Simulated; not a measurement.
# S on the Ni(111) surface

S atoms on one face of a Ni(111) slab of four planes, one for every four atoms of the outermost plane. The atoms were relaxed with PBE. Deeper planes are drawn paler.

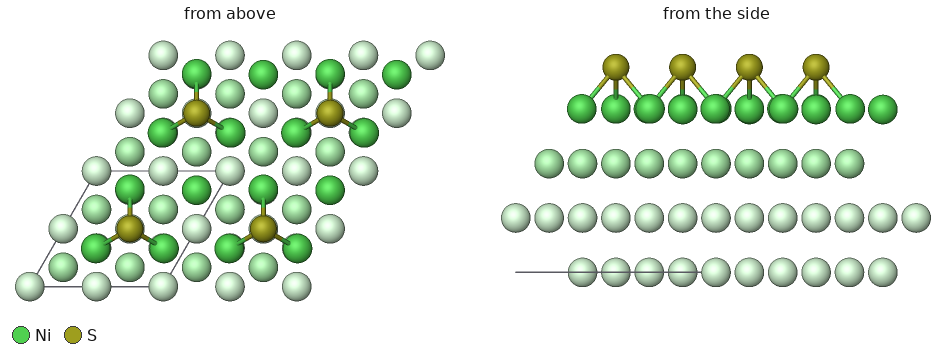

Each S sits in a hollow between three atoms, 1.56 Å above the outermost plane of Ni, with S–Ni distances of 2.14 Å. No atom of the second plane lies below it, which makes it the fcc hollow. Whether another site would be lower in energy isn't told by this run.

Measured cost: 6.9 min on 4 threads of Arm Neoverse V1, shared host (relaxation of atoms and DOS, PBE, spin-polarised, Ni16S, 17 atoms, k-mesh 6×6×1, cutoff 420 eV).
